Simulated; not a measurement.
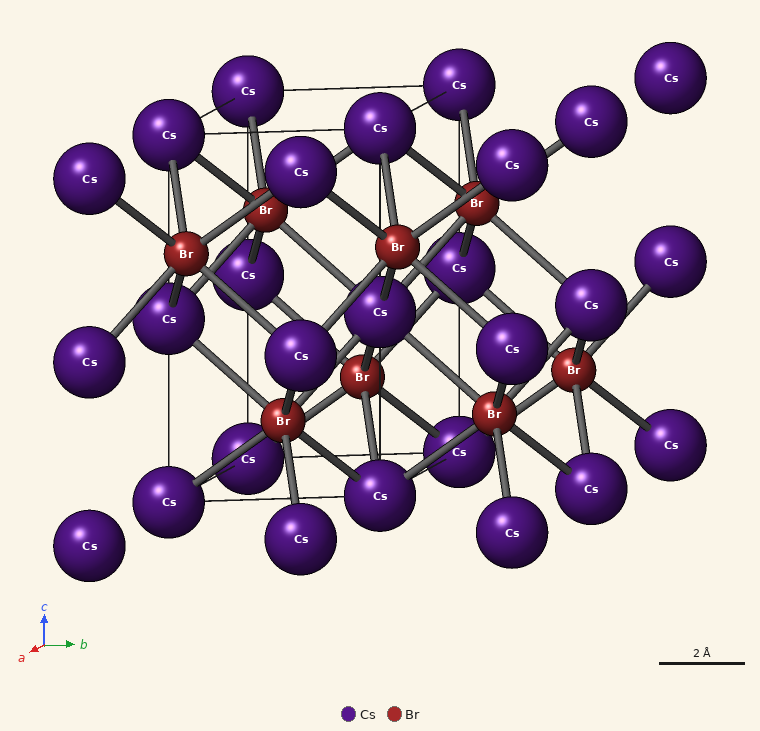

Fig. 1: The input geometry (ball-and-stick view of the cell of the calculation, repeated 2 × 2 × 1, seen slightly off an axis).

# CsBr: single-point calculation

- system: CsBr (4 atoms in the cell)
- method: DFT, PBEsol, plane waves, PAW

The structure was built on a prototype by a generator. The geometry comes from this level: r2SCAN.

**The input**
```yaml
crystal:
  lattice:
    - [5.035733093, 0.0, 0.0]
    - [-2.5178665465, 4.3610727852, 0.0]
    - [0.0, 0.0, 8.8786222263]
  atoms:
    - { symbol: Cs, position: [0.0, 0.0, 0.0] }
    - { symbol: Cs, position: [0.0, 0.0, 0.5] }
    - { symbol: Br, position: [0.3333333333, 0.6666666667, 0.25] }
    - { symbol: Br, position: [0.6666666667, 0.3333333333, 0.75] }
kpoints:
  mp_grid: { grid: [6, 6, 2] }
hamiltonian:
  xc: pbesol
scf:
  occupations: { method: fixed }
output:
  optics:
    e_range: [12, 0]
    de: 0.2
    sigma: 0.25
    scissors: 0
    scheme: gaussian
    bands: auto
```

Launched with:
```bash
dft run input.yaml --threads 4 --pin off --max-ram 3686MiB --backend cpu --events-out ev --progress --plain --runs-dir out
```

**The program's output**
```
Error: invalid value for `output.optics.e_range`: [12, 0] eV must be finite with min < max
```

**Outcome**

| quantity | value |
| --- | --- |
| outcome | refused by the program |
| space group (tolerance 0.01 Å) | P6₃/mmc (194) |
| hardware | 4 threads of Intel Xeon @ 2.50GHz (Skylake/Cascade Lake), 189 GiB of memory available, shared host |

Some settings of this run were drawn to be unusual or wrong. The program refused the input: “invalid value for `output.optics.e_range`: [12, 0] eV must be finite with min < max”

The run behind this (4 atoms in its input) lasted 0.51 s of wall time on 4 threads of Intel Xeon at 2.5 GHz (Skylake/Cascade Lake). The machine was shared, and the program was a development build.
